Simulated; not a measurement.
System: the Am¹⁵⁺ ion, configuration [Xe] 4f14 5d10 6s2. Method: scalar-relativistic Kohn-Sham, LB94 model potential, spin-unpolarised, spherical densities, finite nucleus; computed with the in-house radial solver.

Wanted: the number of electrons inside radius r (solid) and the radial density 4πr²ρ (dashed).

The count levels off at 80 electrons. Half of them lie within 0.279 bohr, 90 % within 0.819 bohr and 99 % within 1.38 bohr. The radial density has minima at 0.0164, 0.0714 and 0.199 bohr, where the count stands at 1.8, 10.8 and 30.2; these part the shells that the density resolves.

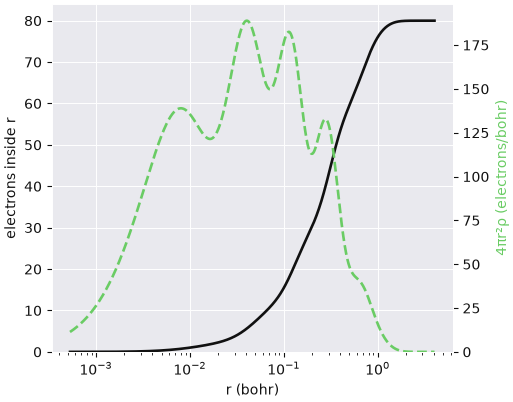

The run behind this took 4.4 s of wall time on one thread (processor not recorded).
